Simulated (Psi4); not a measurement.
**Run report: C$_{2}$HF$_{3}$N (charge −1), interaction calculation (part 1 of 4)**

C$_{2}$HF$_{3}$N, charge −1, SMILES FN(F)F.[C-]#C, computed with MP2/CBS, RHF (Psi4 1.11).

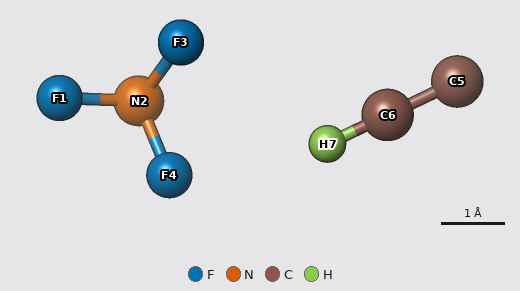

**Figure 1.** The structure as given in the input (ball-and-stick view, seen on its broad side; atoms are numbered from 1 in the order of the input). Bond lengths as drawn: C–C 1.24 Å, C–H 1.07 Å and F–N 1.36 Å.

The input (job.py)
```python
import psi4

psi4.set_memory('1600 MB')
psi4.set_num_threads(1)
psi4.set_output_file('run.log', False)

molecule = psi4.geometry("""
0 1
F      0.623050    -0.000560     1.070480
N      0.341300    -0.071640    -0.257040
F     -0.635810    -1.014280    -0.318110
F     -0.328540     1.086490    -0.495330
--
-1 1
C     -2.785980    -0.742840    -4.202190
C     -2.306460    -0.123700    -3.242690
H     -1.892280     0.411630    -2.412850
symmetry c1
no_reorient
no_com
""")

psi4.set_options({
    'reference': 'rhf',
    'freeze_core': 'true',
})

e = psi4.energy('mp2/cc-pv[dt]z', bsse_type='cp', molecule=molecule)
print('E =', round(e, 9))
```

Run as:
```bash
python job.py
```

What the program printed
```
Psi4 1.11 release

    SCF Algorithm Type (re)set to DF.

   => Loading Basis Set <=

    Name: CC-PVDZ
    Role: ORBITAL
    Keyword: BASIS

         ---------------------------------------------------------
                                   SCF
                              RHF Reference
                        1 Threads,   1525 MiB Core
         ---------------------------------------------------------

  ==> Geometry <==

    Molecular point group: c1
    Full point group: C1

    Geometry (in Bohr), charge = -1, multiplicity = 1:

       Center              X                  Y                   Z               Mass
    ------------   -----------------  -----------------  -----------------  -----------------
      Gh(F)           1.177393862466    -0.001058246630     2.022914022780    18.998403162730
      Gh(N)           0.644963526619    -0.135379979628    -0.485735203288    14.003074004430
      Gh(F)          -1.201506767827    -1.916711414529    -0.601140777769    18.998403162730
      Gh(F)          -0.620850621258     2.053168538049    -0.936038041723    18.998403162730
         C           -5.264739191003    -1.403764155035    -7.940988227138    12.000000000000
         C           -4.358577719323    -0.233759121719    -6.127796009761    12.000000000000
         H           -3.575890952681     0.777867965022    -4.559625681811     1.007825032230

  Running in c1 symmetry.

  Rotational constants: A =      0.34178  B =      0.03029  C =      0.02823 [cm^-1]
  Rotational constants: A =  10246.34336  B =    907.99073  C =    846.20619 [MHz]
  Nuclear repulsion =   19.721456426784925

  Charge       = -1
  Multiplicity = 1
  Electrons    = 14
  Nalpha       = 7
  Nbeta        = 7

  ==> Algorithm <==

  SCF Algorithm Type is DF.
  DIIS enabled.
  MOM disabled.
  Fractional occupation disabled.
  Guess Type is SAD.
  Energy threshold   = 1.00e-08
  Density threshold  = 1.00e-08
  Integral threshold = 1.00e-12

  ==> Primary Basis <==

  Basis Set: CC-PVDZ
    Blend: CC-PVDZ
    Number of shells: 39
    Number of basis functions: 89
    Number of Cartesian functions: 95
    Spherical Harmonics?: true
    Max angular momentum: 2

   => Loading Basis Set <=

    Name: (CC-PVDZ AUX)
    Role: JKFIT
    Keyword: DF_BASIS_SCF

  ==> Integral Setup <==

  DFHelper Memory: AOs need 0.026 GiB; user supplied 1.118 GiB.
  SCF_SUBTYPE=INCORE selected. In-core MEM_DF algorithm will be used.
  Using in-core AOs.

  ==> MemDFJK: Density-Fitted J/K Matrices <==

    J tasked:                   Yes
    K tasked:                   Yes
    wK tasked:                   No
    Memory [MiB]:              1144
    Algorithm:                 Core
    Schwarz Cutoff:           1E-12
    Mask sparsity (%):       9.6957
    Fitting Condition:        1E-10

   => Auxiliary Basis Set <=

  Basis Set: (CC-PVDZ AUX)
    Blend: CC-PVDZ-JKFIT
    Number of shells: 153
    Number of basis functions: 443
    Number of Cartesian functions: 511
    Spherical Harmonics?: true
    Max angular momentum: 3

  Minimum eigenvalue in the overlap matrix is 2.5399372232E-03.
  Reciprocal condition number of the overlap matrix is 6.9275044768E-04.
    Using symmetric orthogonalization.

  ==> Pre-Iterations <==

  SCF Guess: Superposition of Atomic Densities via on-the-fly atomic UHF (no occupation information).

   -------------------------
    Irrep   Nso     Nmo
   -------------------------
     A         89      89
   -------------------------
    Total      89      89
   -------------------------

  ==> Iterations <==

                           Total Energy        Delta E     RMS |[F,P]|

   @DF-RHF iter SAD:   -75.20772641127584   -7.52077e+01   0.00000e+00
   @DF-RHF iter   1:   -76.10696207408196   -8.99236e-01   4.02187e-03 DIIS/ADIIS
   @DF-RHF iter   2:   -76.18112978866263   -7.41677e-02   1.80804e-03 DIIS/ADIIS
   @DF-RHF iter   3:   -76.19561834302006   -1.44886e-02   3.23591e-04 DIIS/ADIIS
   @DF-RHF iter   4:   -76.19607956215259   -4.61219e-04   1.13525e-04 DIIS/ADIIS
   @DF-RHF iter   5:   -76.19614743396353   -6.78718e-05   1.50799e-05 DIIS
   @DF-RHF iter   6:   -76.19615024475615   -2.81079e-06   4.26046e-06 DIIS
   @DF-RHF iter   7:   -76.19615043294110   -1.88185e-07   6.78774e-07 DIIS
   @DF-RHF iter   8:   -76.19615043545804   -2.51694e-09   1.11239e-07 DIIS
   @DF-RHF iter   9:   -76.19615043560552   -1.47480e-10   3.18517e-08 DIIS
   @DF-RHF iter  10:   -76.19615043563644   -3.09228e-11   1.31530e-08 DIIS
   @DF-RHF iter  11:   -76.19615043564212   -5.68434e-12   1.77966e-09 DIIS
  Energy and wave function converged.

  ==> Post-Iterations <==

    Orbital Energies [Eh]
    ---------------------

    Doubly Occupied:

       1A    -10.929599     2A    -10.925997     3A     -0.707722
       4A     -0.444310     5A     -0.136923     6A     -0.098171
       7A     -0.098103

    Virtual:

       8A      0.333268     9A      0.428835    10A      0.480079
      11A      0.483850    12A      0.545988    13A      0.577102
      14A      0.607410    15A      0.714465    16A      0.823865
      17A      0.862330    18A      0.870689    19A      0.888902
      20A      0.942898    21A      0.951827    22A      0.968647
      23A      0.973566    24A      1.087093    25A      1.103668
      26A      1.112082    27A      1.121792    28A      1.166207
      29A      1.245188    30A      1.258173    31A      1.307692
      32A      1.317335    33A      1.390303    34A      1.540932
      35A      1.561513    36A      1.561536    37A      1.580310
      38A      1.580559    39A      1.625112    40A      1.655335
      41A      1.976433    42A      1.976461    43A      2.104282
      44A      2.104788    45A      2.376841    46A      2.418326
      47A      2.746918    48A      2.749723    49A      2.831937
      50A      3.117193    51A      3.123288    52A      3.144612
      53A      3.489304    54A      3.497017    55A      3.650297
      56A      3.880069    57A      3.891999    58A      4.125273
      59A      4.199017    60A      4.203040    61A      4.483067
      62A      5.825953    63A      5.827567    64A      5.849467
      65A      5.852601    66A      5.855090    67A      5.863968
      68A      5.864928    69A      5.928510    70A      5.937634
      71A      6.227844    72A      6.233294    73A      6.244064
      74A      6.503797    75A      6.863300    76A      6.882336
      77A      6.949733    78A      6.998027    79A      6.999464
      80A      7.141753    81A      7.171795    82A      7.186589
      83A      7.228227    84A      7.502719    85A      7.514260
      86A     25.293768    87A     42.918847    88A     42.945782
      89A     42.972271

    Final Occupation by Irrep:
              A
    DOCC [     7 ]
    NA   [     7 ]
    NB   [     7 ]

  @DF-RHF Final Energy:   -76.19615043564212

   => Energetics <=

    Nuclear Repulsion Energy =             19.7214564267849255
    One-Electron Energy =                -145.1535625939866350
    Two-Electron Energy =                  49.2359557315595922
    Total Energy =                        -76.1961504356421244

Computation Completed

Properties will be evaluated at   0.000000,   0.000000,   0.000000 [a0]

Properties computed using the SCF density matrix

 Multipole Moments:

 ------------------------------------------------------------------------------------
     Multipole            Electronic (a.u.)      Nuclear  (a.u.)        Total (a.u.)
 ------------------------------------------------------------------------------------

 L = 1.  Multiply by 2.5417464519 to convert [e a0] to [Debye]
 Dipole X            :         66.5048189          -61.3157924            5.1890264
 Dipole Y            :         10.3573526           -9.0472717            1.3100809
 Dipole Z            :         96.7629941          -88.9723311            7.7906630
 Magnitude           :                                                    9.4518113

 ------------------------------------------------------------------------------------

	total time  =          1 seconds =       0.02 minutes

  //>>>>>>>>>>>>>>>>>>>>>>>>>>>>>>>>>>>//
  //               DFMP2               //
  //<<<<<<<<<<<<<<<<<<<<<<<<<<<<<<<<<<<//

   => Loading Basis Set <=

    Name: (CC-PVDZ AUX)
    Role: RIFIT
    Keyword: DF_BASIS_MP2

	 --------------------------------------------------------
	                          DF-MP2
	      2nd-Order Density-Fitted Moller-Plesset Theory
	              RMP2 Wavefunction,   1 Threads

	 --------------------------------------------------------

   => Auxiliary Basis Set <=

  Basis Set: (CC-PVDZ AUX)
    Blend: CC-PVDZ-RI
    Number of shells: 114
    Number of basis functions: 350
    Number of Cartesian functions: 411
    Spherical Harmonics?: true
    Max angular momentum: 3

	 --------------------------------------------------------
	                 NBF =    89, NAUX =   350
	 --------------------------------------------------------
	   CLASS    FOCC     OCC    AOCC    AVIR     VIR    FVIR
	   PAIRS       2       7       5      82      82       0
	 --------------------------------------------------------

	-----------------------------------------------------------
	 ==================> DF-MP2 Energies <====================
	-----------------------------------------------------------
	 Reference Energy          =     -76.1961504356421244 [Eh]
	 Singles Energy            =      -0.0000000000000000 [Eh]
	 Same-Spin Energy          =      -0.0639312281708349 [Eh]
	 Opposite-Spin Energy      =      -0.1896883931253381 [Eh]
	 Correlation Energy        =      -0.2536196212961730 [Eh]
	 Total Energy              =     -76.4497700569382914 [Eh]
	-----------------------------------------------------------
	 ================> DF-SCS-MP2 Energies <==================
	-----------------------------------------------------------
	 SCS Same-Spin Scale       =       0.3333333333333333 [-]
	 SCS Opposite-Spin Scale   =       1.2000000000000000 [-]
	 SCS Same-Spin Energy      =      -0.0213104093902783 [Eh]
	 SCS Opposite-Spin Energy  =      -0.2276260717504057 [Eh]
	 SCS Correlation Energy    =      -0.2489364811406840 [Eh]
	 SCS Total Energy          =     -76.4450869167828131 [Eh]
	-----------------------------------------------------------

	total time  =          0 seconds =       0.00 minutes

    Psi4 run time: 0:00:01.05

  //>>>>>>>>>>>>>>>>>>>>>>>>>>>>>>>>>>>//
  //          CBS Computations         //
  //<<<<<<<<<<<<<<<<<<<<<<<<<<<<<<<<<<<//

    -----------------------------------------------------------------------
                               Psi4 1.11 release

    h
    h
    h

    -----------------------------------------------------------------------

    Memory:     1.5 GiB
    Threads:    1
                ecpint, einsums, f̶o̶r̶t̶e̶, gauxc, gcp, g̶d̶m̶a̶, geometric, g̶p̶u̶_̶d̶f̶c̶c̶,
                i̶n̶t̶e̶g̶r̶a̶t̶o̶r̶x̶x̶, i̶p̶i̶, libefp, m̶d̶i̶, m̶p̶2̶d̶, m̶r̶c̶c̶, ooo,
                o̶p̶e̶n̶f̶e̶r̶m̶i̶o̶n̶p̶s̶i̶4̶, pcmsolver, p̶s̶i̶4̶f̶o̶c̶k̶c̶i̶, p̶s̶i̶x̶a̶s̶,
                p̶y̶e̶i̶n̶s̶u̶m̶s̶, r̶e̶s̶p̶, s̶i̶m̶i̶n̶t̶, s̶n̶s̶m̶p̶2̶,
                v̶2̶r̶d̶m̶_̶c̶a̶s̶s̶c̶f̶

    SCF Algorithm Type (re)set to DF.

   => Loading Basis Set <=

    Name: CC-PVTZ
    Role: ORBITAL
    Keyword: BASIS

         ---------------------------------------------------------
                                   SCF
                              RHF Reference
                        1 Threads,   1525 MiB Core
         ---------------------------------------------------------

  ==> Geometry <==

    Molecular point group: c1
    Full point group: C1

    Geometry (in Bohr), charge = 0, multiplicity = 1:

       Center              X                  Y                   Z               Mass
    ------------   -----------------  -----------------  -----------------  -----------------
         F            1.177393862466    -0.001058246630     2.022914022780    18.998403162730
         N            0.644963526619    -0.135379979628    -0.485735203288    14.003074004430
         F           -1.201506767827    -1.916711414529    -0.601140777769    18.998403162730
         F           -0.620850621258     2.053168538049    -0.936038041723    18.998403162730
      Gh(C)          -5.264739191003    -1.403764155035    -7.940988227138    12.000000000000
      Gh(C)          -4.358577719323    -0.233759121719    -6.127796009761    12.000000000000
      Gh(H)          -3.575890952681     0.777867965022    -4.559625681811     1.007825032230

  Running in c1 symmetry.

  Rotational constants: A =      0.34178  B =      0.03029  C =      0.02823 [cm^-1]
  Rotational constants: A =  10246.34336  B =    907.99073  C =    846.20619 [MHz]
  Nuclear repulsion =  133.948493292084947

  Charge       = 0
  Multiplicity = 1
  Electrons    = 34
  Nalpha       = 17
  Nbeta        = 17

  ==> Primary Basis <==

  Basis Set: CC-PVTZ
    Blend: CC-PVTZ
    Number of shells: 66
    Number of basis functions: 194
    Number of Cartesian functions: 225
    Spherical Harmonics?: true
    Max angular momentum: 3

   => Loading Basis Set <=

    Name: (CC-PVTZ AUX)
    Role: JKFIT
    Keyword: DF_BASIS_SCF

  ==> Integral Setup <==

  DFHelper Memory: AOs need 0.131 GiB; user supplied 1.118 GiB.
  SCF_SUBTYPE=INCORE selected. In-core MEM_DF algorithm will be used.
  Using in-core AOs.

  ==> MemDFJK: Density-Fitted J/K Matrices <==
```

The Psi4 run behind this (7 atoms in its input) took 17 s of wall time on one thread of AMD EPYC 7B13 (Zen 3). The host was shared, so the time is rough.
